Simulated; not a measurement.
# Te2W monolayer (1T): modes against uniaxial strain along the armchair direction, normal to a, with the width clamped

Aim: how do the optical modes of Te2W monolayer (1T) shift and split under this strain?

Method: DFT LDA, scalar-relativistic, plane waves, PAW; PAW set soft_1.

### Step 1. Starting point

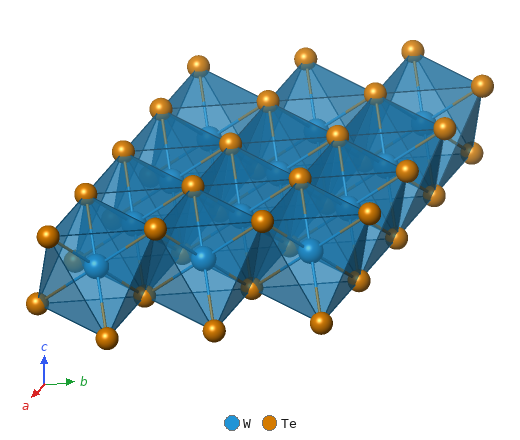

The cell as given, from a free direction (tungsten blue, tellurium orange). 3×2×1 cells are drawn. Some periodic images of atoms are drawn too.

The cell holds 3 atoms: 1 W and 2 Te. Cell: a = 3.530 Å, b = 3.530 Å, c = 30.424 Å, α = 90.0°, β = 90.0°, γ = 120.0°. Vacuum lies along c. The height across the vacuum is the one that the program set for its solve, not the one typed.

### Step 2. A rough relaxation first

The start is far from rest, so a relaxation with loose tolerances brings it close first. The program lengthens the typed cell of 20.0 Å along the normal to 30.4 Å, as its cut-off of the electrostatics needs, and moves no atom.

input.yaml

```yaml
crystal:
  lattice:
    - [3.53, 0.0, 0.0]
    - [-1.765, 3.05707, 0.0]
    - [0.0, 0.0, 20.0]
  atoms:
    - { symbol: W, position: [0.0, 0.0, 0.5] }
    - { symbol: Te, position: [0.333333, 0.666667, 0.5828] }
    - { symbol: Te, position: [0.666667, 0.333333, 0.4172] }
  periodic: [true, true, false]
kpoints:
  mp_grid: { grid: [6, 6, 1] }
hamiltonian:
  xc: lda
  pseudopotentials: { kind: paw, paw: { folder: soft_1 }, xc_functional: pbe }
scf:
  occupations: { method: gaussian, width: 0.1 }
output:
  forces: true
  stress: true
  eigenvalues: true
relax:
  adjacent_minimum: "off"
  f_tol: 0.05
  max_steps: 80
  cell: { stress_2d_tol: 0.02 }
```

On the command line:

```bash
$ dft run input.yaml --threads 4 --pin off --max-ram 16384MiB --backend cpu --events-out ev --progress --plain --runs-dir out
```

Numbers of over 12 decimals in the logs are rounded to 6 here.

Log:

```text
[...]
F+E_penalty+E_count = -23784.82160765 eV   max|allowed force component| = 8.976e-4 eV/Å   (the final SCF, on the basis selected at the relaxed cell)
  cell:  # Å, volume = 307.5658 Å³
    - [3.416611, 0.0, 0]
    - [-1.708305, 2.958872, 0]
    - [0, 0, 30.424]
  atoms:
    - { symbol: W, position: [0, 0, 0.328688] }
    - { symbol: Te, position: [0.333333, 0.666667, 0.389699] }
    - { symbol: Te, position: [0.666667, 0.333333, 0.267677] }
[key lines of the parts left out:]
SCF converged after 7 iterations
Free energy (F): -23784.821608 eV
Fermi energy:    -4.097239 eV
P = ½ c Tr σ = -0.0132 N/m
```

It took 7.3 s on 4 threads of Arm Neoverse V2, shared host; peak memory 0.56 GiB.

Relaxation path:

| step | energy less that of the first step (eV) | largest force component (eV/Å) | volume (Å³) |
| --- | --- | --- | --- |
| 1 | 0.0000 | 2.0110 | 328.32 |
| 2 | -0.2289 | 0.6631 | 329.89 |
| 3 | -0.3343 | 0.1841 | 311.19 |
| 4 | -0.3393 | 0.0223 | 306.95 |
| 5 | -0.3393 | 0.0006 | 307.57 |
| 6* | -0.3378 | 0.0009 | 307.57 |

Relaxation steps marked * repeat the geometry before them on a plane-wave basis chosen anew for their cell, so energy and pressure can jump there.

Forces are held to the 12 operations that the run works with; a distortion that breaks them can't arise in this run.

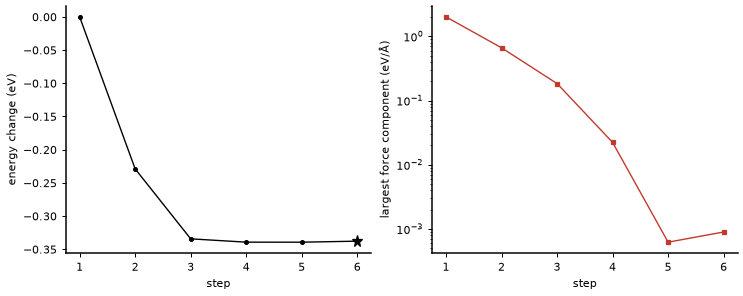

Energy and largest force along the relaxation. Stars mark steps on a basis chosen anew.

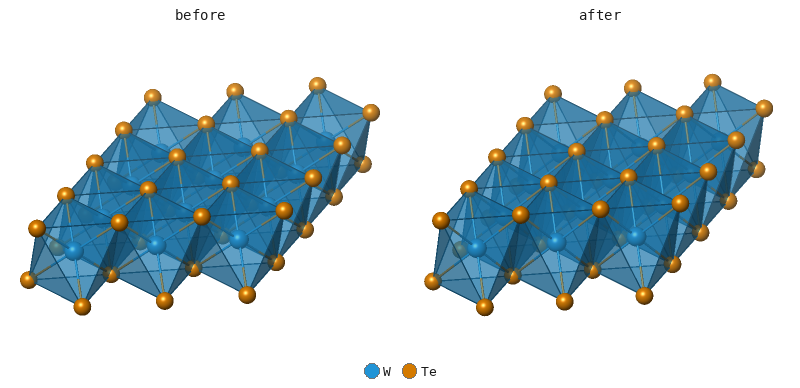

The structure before and after the relaxation, drawn at the same scale.

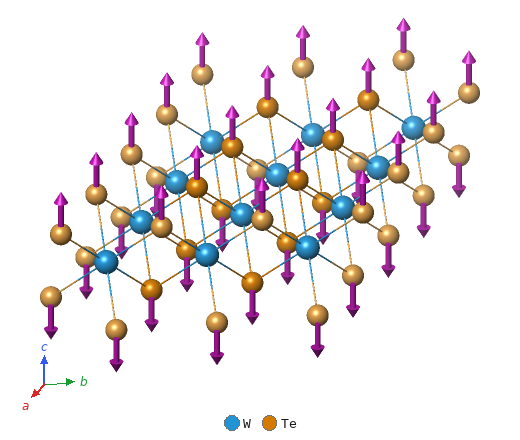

Displacements in the relaxation, exaggerated, measured against the changing cell; the longest in the cell stands for 0.20 Å. 3×2×1 cells are drawn. Some periodic images of atoms are drawn too.

| cell as run | before | after | change |
| --- | --- | --- | --- |
| a (Å) | 3.530 | 3.417 | -3.2 % |
| b (Å) | 3.530 | 3.417 | -3.2 % |

The atoms that moved most (Å, along periodic axes as changes of fractional coordinates times the final cell, across vacuum about the mean position):

| atom | dx | dy | dz | length |
| --- | --- | --- | --- | --- |
| Te3 | 0.000 | 0.000 | -0.200 | 0.200 |
| Te2 | 0.000 | 0.000 | 0.200 | 0.200 |

The relaxed structure:

```
W Te
1.0
     3.41661    0.00000    0.00000
    -1.70831    2.95887    0.00000
     0.00000    0.00000   30.42400
W Te
1 2
Direct
  0.00000 0.00000 0.32869
  0.33333 0.66667 0.38970
  0.66667 0.33333 0.26768
```

This step gave:

| Property | Result |
| --- | --- |
| gap on the k-mesh | 0 eV |
| area per atom | 3.37 Å² |

The relaxation ends with a largest force component of 9.0e-4 eV/Å.

### Step 3. Bringing the structure to rest

The cell and atoms are relaxed, since residual forces and stress would shift the frequencies.

input.yaml

```yaml
crystal:
  lattice:
    - [3.4166109534, 0.0, 0.0]
    - [-1.7083054767, 2.9588718805, 0.0]
    - [0.0, 0.0, 30.424]
  atoms:
    - { symbol: W, position: [0.0, 0.0, 0.328687878] }
    - { symbol: Te, position: [0.3333333333, 0.6666666667, 0.3896989849] }
    - { symbol: Te, position: [0.6666666667, 0.3333333333, 0.2676767711] }
  periodic: [true, true, false]
kpoints:
  mp_grid: { grid: [15, 15, 1] }
hamiltonian:
  xc: lda
  pseudopotentials: { kind: paw, paw: { folder: soft_1 }, xc_functional: pbe }
scf:
  occupations: { method: gaussian, width: 0.1 }
output:
  forces: true
  stress: true
  eigenvalues: true
  write_density: true
  write_potential: true
  elf: true
  volumetric_format: npy
relax:
  adjacent_minimum: "off"
  f_tol: 0.005
  max_steps: 80
  cell: { stress_2d_tol: 0.02 }
```

Log:

```text
[...]
Crystal: 3 atoms, lattice volume = 307.566 Å³
Basis set: ecut = 420 eV, 5981 PW (Γ)
Bands: 28, of which v1, the nominal top of the filled ones, is band 23 counted from 1 (22 counted from 0)
Symmetry: 12 space group operations
[...]
k-points: 27 of 225
[...]
SCF iter   1: F=—  HF=-23785.402847 eV  |F-HF|=—  |Δ(HF+E_count)|=         —  Δρ=1.50e-2  dr2=3.61e0  ethr=3.10e-3  ⟨swp⟩=16.9  Hψ=6096  notcnv=0
[...]
SCF iter   8: F=-23784.811543 eV  HF=-23784.811543 eV  |F-HF|=3.85e-9  |Δ(HF+E_count)|=   7.26e-8  Δρ=1.96e-6  dr2=1.18e-8  ethr=2.17e-10  ⟨swp⟩=23.3  Hψ=9529  notcnv=0
SCF 1 converged in 8 iterations: F = -23784.811543 eV  dr2 = 1.18e-8
[...]
relax step   1: F+E_penalty+E_count = -23784.81154330 eV  Δ(F+E_penalty+E_count) = +0.000e0 eV  max|allowed force component| = 6.938e-4 eV/Å  Δτ_max = 0.0000 Å  P = -0.061 N/m  Ω = 307.566 Å³  fix = [c, alpha, beta]  reactions: c -0.000 N/m  (8 SCF iters, dr2 threshold 1.00e-7 eV, accepted)
Crystal: 3 atoms, lattice volume = 307.126 Å³
[...]
SCF iter   6: F=-23784.811600 eV  HF=-23784.811600 eV  |F-HF|=8.37e-11  |Δ(HF+E_count)|=  6.91e-11  Δρ=7.55e-8  dr2=3.18e-11  ethr=2.57e-12  ⟨swp⟩=9.8  Hψ=5532  notcnv=0
SCF 2 converged in 6 iterations: F = -23784.811600 eV  dr2 = 3.18e-11
relax step   2: F+E_penalty+E_count = -23784.81159977 eV  Δ(F+E_penalty+E_count) = -5.647e-5 eV  max|allowed force component| = 1.619e-3 eV/Å  Δτ_max = 0.0010 Å  P = +0.018 N/m  Ω = 307.126 Å³  energy of the carried Pulay correction = +3.620e-5 eV  fix = [c, alpha, beta]  reactions: c +0.000 N/m  (6 SCF iters, dr2 threshold 4.97e-9 eV, accepted)
[...]
SCF iter   1: F=—  HF=-23784.811575 eV  |F-HF|=—  |Δ(HF+E_count)|=         —  Δρ=1.11e-6  dr2=1.44e-9  ethr=8.13e-8  ⟨swp⟩=6.9  Hψ=9502  notcnv=0
eigensolver tolerance schedule: the retry pair's looser diagonalisation over-reported the residual by 25884.99 of it (diagonalisation noise at 2.11 of the residual, at the tolerance the schedule requests for it); recorded, not acted on — ethr = c·dr2/N_el stays at c = 1.0e-1
SCF iter   2: F=—  HF=-23784.811566 eV  |F-HF|=—  |Δ(HF+E_count)|=   9.73e-6  Δρ=8.40e-7  dr2=3.05e-9  ethr=3.14e-12  ⟨swp⟩=7.0  Hψ=3250  notcnv=0
[...]
SCF iter   7: F=-23784.811566 eV  HF=-23784.811566 eV  |F-HF|=4.37e-11  |Δ(HF+E_count)|=  1.82e-11  Δρ=4.91e-9  dr2=2.78e-13  ethr=1.00e-12  ⟨swp⟩=7.0  Hψ=3317  notcnv=0
SCF 3 converged in 7 iterations: F = -23784.811566 eV  dr2 = 2.78e-13
relax step   3: F+E_penalty+E_count = -23784.81156574 eV  Δ(F+E_penalty+E_count) = +3.403e-5 eV  max|allowed force component| = 1.631e-3 eV/Å  Δτ_max = 0.0000 Å  P = +0.018 N/m  Ω = 307.126 Å³  fix = [c, alpha, beta]  reactions: c +0.000 N/m  stress off target by 1.84e-2 N/m on what of the cell is left free  SCF on the basis re-selected at this cell (its energy is not comparable with the rows above)  (7 SCF iters)
[...]
WARN: The output density's exchange-correlation potential varies sharply where the density is thin. Do not read a vacuum level from v_tot or v_xc, or from such a field of the output density. On a cell that repeats whose density bears no net charge and no dipole along the vacuum's axis use v_es (v_loc + v_h of the components); under efield.dipole_correction with no amplitude use v_es + v_field, which holds any externa [...]
SCF converged after 7 iterations
Free energy (F): -23784.811566 eV
[...]
Internal energy: -23784.809081 eV  (E = F + TS)
E sigma→0 (E₀):  -23784.810323 eV
Entropy (-TS):   -0.002485 eV (-0.828 meV/atom)
Fermi energy:    -4.253216 eV
[...]
--- Forces (eV/Å), atoms counted from 1 ---
  atom   1  W      0.00000000     0.00000000     0.00000000
  atom   2  Te     0.00000000     0.00000000     0.00163070
  atom   3  Te    -0.00000000     0.00000000    -0.00163070
  max |Σ_I F_I| component: 0.00e0 eV/Å
--- 2D stress c σ (N/m, compression-positive) ---
        0.018374       0.000000       0.000000
        0.000000       0.018374       0.000000
        0.000000       0.000000       0.000000
  P = ½ c Tr σ = 0.0184 N/m
--- Band table (eV; the first three rows and the last of 27) ---
  k-point 0: bands = [... 19 lower, -6.8537, -5.8462, -4.8999, -4.8999, -2.6950, -2.6950, -0.9052 (-0.9062°), -0.5682, ... 1 higher]
  k-point 1: bands = [... 19 lower, -6.7289, -5.8468, -5.0634, -5.0147, -3.0148, -2.6449, -0.7867 (-0.7877°), -0.7612, ... 1 higher]
  k-point 2: bands = [... 19 lower, -6.6562, -6.0059, -5.4701, -5.2559, -3.4980, -2.5947, -1.6070 (-1.6070°), -0.5859, ... 1 higher]
  k-point 26: bands = [... 19 lower, -8.4155, -7.6475, -7.6475, -4.0497, -4.0497, -3.4514, -1.3546, -1.3546, ... 1 higher]
  ° read free of the cell's end (the report's vacuum.weakly_bound_levels)
--- Relaxed structure (2 steps of the walk, 2 accepted, 1 SCFs on fresh bases) ---
[...]
cell:  # Å, volume = 307.1264 Å³
    - [3.414170, 0.0, 0]
    - [-1.707085, 2.956758, 0]
    - [0, 0, 30.424]
  atoms:
    - { symbol: W, position: [0, 0, 0.328688] }
    - { symbol: Te, position: [0.333333, 0.666667, 0.389732] }
    - { symbol: Te, position: [0.666667, 0.333333, 0.267644] }
```

Elapsed: 13 s, on 4 threads; peak memory 0.68 GiB; 50 s of CPU time.

Little changed from the start: no atom moved by 0.005 Å and no cell edge by 0.1 %.

Numbers from this step:

* area per atom: 3.365 Å²

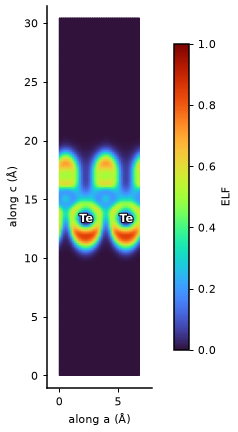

ELF in the ac plane at fractional y = 0.333, with atoms of Te within 0.2 Å of it. It is the smooth field of the valence electrons, not physical close to the nuclei.

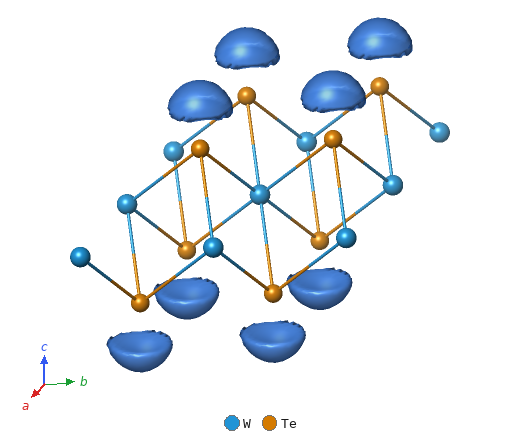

Surface of ELF = 0.77. 2×2×1 cells are drawn.

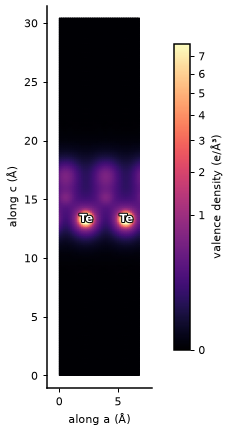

Valence density in the ac plane at fractional y = 0.333, with atoms of Te within 0.2 Å of it. It is the smooth field of the valence electrons, not physical close to the nuclei. The colour scale is stretched toward low values.

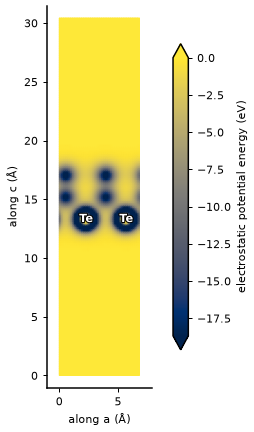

Electrostatic potential energy in the ac plane at fractional y = 0.333, with atoms of Te within 0.2 Å of it. With pseudopotentials it is smooth inside the atoms' cores, unlike the true potential.

### Step 4. Tight relaxation

Phonons need small forces and stress, so the relaxation is finished with tight tolerances on 15×15×1 k points.

input.yaml, the sections that differ from step 3:

```yaml
crystal:
  lattice:
    - [3.4141695507, 0.0, 0.0]
    - [-1.7070847753, 2.9567575637, 0.0]
    - [0.0, 0.0, 30.424]
  atoms:
    - { symbol: W, position: [0.0, 0.0, 0.328687878] }
    - { symbol: Te, position: [0.3333333333, 0.6666666667, 0.3897318627] }
    - { symbol: Te, position: [0.6666666667, 0.3333333333, 0.2676438933] }
  periodic: [true, true, false]
scf:
  occupations: { method: methfessel_paxton, width: 0.2 }
relax:
  adjacent_minimum: "off"
  f_tol: 0.001
  max_steps: 60
  cell: { stress_2d_tol: 0.002 }
# kpoints, hamiltonian, output: as in step 3
```

Log:

```text
[...]
Crystal: 3 atoms, lattice volume = 307.126 Å³
Basis set: ecut = 420 eV, 5981 PW (Γ)
Bands: 28, of which v1, the nominal top of the filled ones, is band 23 counted from 1 (22 counted from 0)
Symmetry: 12 space group operations
[...]
k-points: 27 of 225
[...]
° read free of the cell's end (the report's vacuum.weakly_bound_levels)
--- Relaxed structure (3 steps of the walk, 3 accepted, 1 SCFs on fresh bases) ---
[...]
cell:  # Å, volume = 307.1653 Å³
    - [3.414386, -2.8869243390118083e-11, 0]
    - [-1.707193, 2.956945, 0]
    - [0, 0, 30.424]
  atoms:
    - { symbol: W, position: [0, 0, 0.328687878] }
    - { symbol: Te, position: [0.333333, 0.666667, 0.389729] }
    - { symbol: Te, position: [0.666667, 0.333333, 0.267647] }
[key lines of the parts left out:]
SCF converged after 8 iterations
Free energy (F): -23784.808285 eV
Fermi energy:    -4.238896 eV
P = ½ c Tr σ = 0.0001 N/m
```

Wall time 17 s (4 threads); peak memory 0.68 GiB.

Little changed from the start: no atom moved by 0.005 Å and no cell edge by 0.1 %.

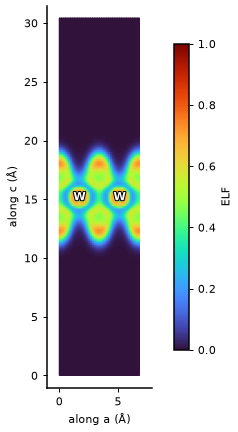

ELF in the ac plane at fractional y = 0.000, with atoms of W within 0.2 Å of it. It is the smooth field of the valence electrons, not physical close to the nuclei. The map starts off the cell's origin, so that atoms lie inside it.

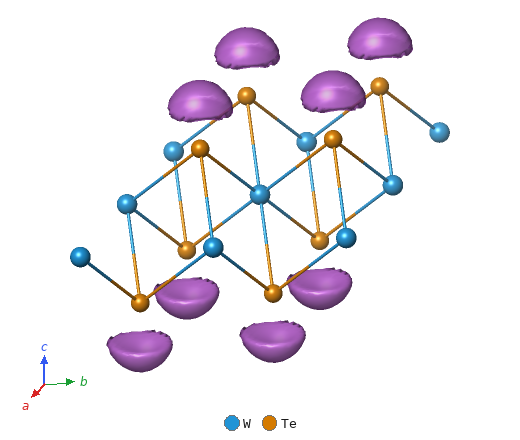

Surface of ELF = 0.77. 2×2×1 cells are drawn.

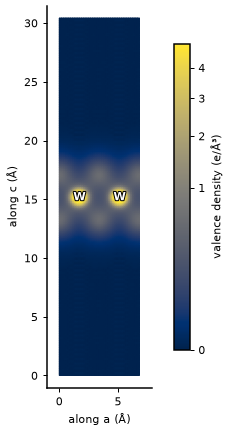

Valence density in the ac plane at fractional y = 0.000, with atoms of W within 0.2 Å of it. It is the smooth field of the valence electrons, not physical close to the nuclei. The map starts off the cell's origin, so that atoms lie inside it. The colour scale is stretched toward low values.

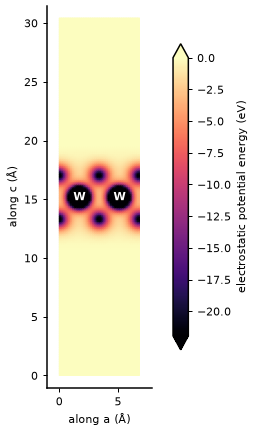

Electrostatic potential energy in the ac plane at fractional y = 0.000, with atoms of W within 0.2 Å of it. With pseudopotentials it is smooth inside the atoms' cores, unlike the true potential. The map starts off the cell's origin, so that atoms lie inside it.

The largest force component left is 0.27 meV/Å, within the tolerances set.

(Part 1 of 2 ends here.)

[Logs are printed without paths, hosts, clocks, repeated set-up lines and the standing remarks that a program may print on its own settings, such as how far it seeks lower states.]

[Hosts, paths, dates, database ids (printed as entryN), source tags and the programs' standing remarks are cut or masked in the printed files.]
